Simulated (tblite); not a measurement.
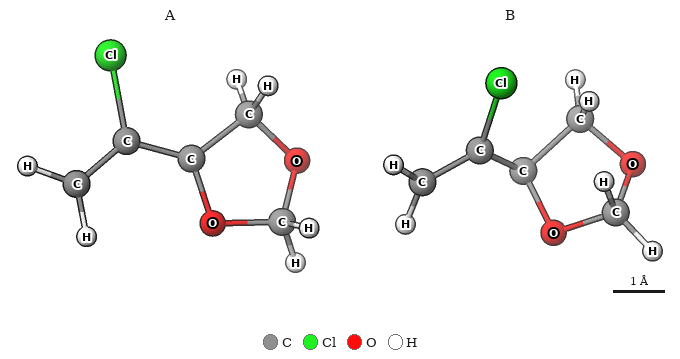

Two geometries of C5H6ClO2 (multiplicity 2), drawn at one scale. One is the start of a relaxation, the other its converged end. The picture is a ball-and-stick view, seen at a tilt.

Theory: GFN2-xTB geometry optimisation, gas phase in tblite 0.8.0. 

Question: Which geometry has the lower energy?

Answer: Structure A is the relaxed one. The energy falls by 51.9 kcal/mol in 94 geometry steps. The Cl atom moves most after the best rigid fit: 1.61 Å. Largest moves by element: Cl 1.61 Å, H 1.30 Å, C 0.82 Å, O 0.55 Å. Some distances before and after: C–C 1.486 → 1.385 Å, C–C 1.538 → 1.499 Å, C–O 1.395 → 1.362 Å, C–C 1.331 → 1.362 Å. Bond angles that change, for instance: C–C–C 103.8° → 129.1°, C–C–O 111.7° → 122.3°, C–O–C 96.7° → 106.4°. The run took 0.95 s on 1 thread of Arm Neoverse N1, with other jobs on the host.
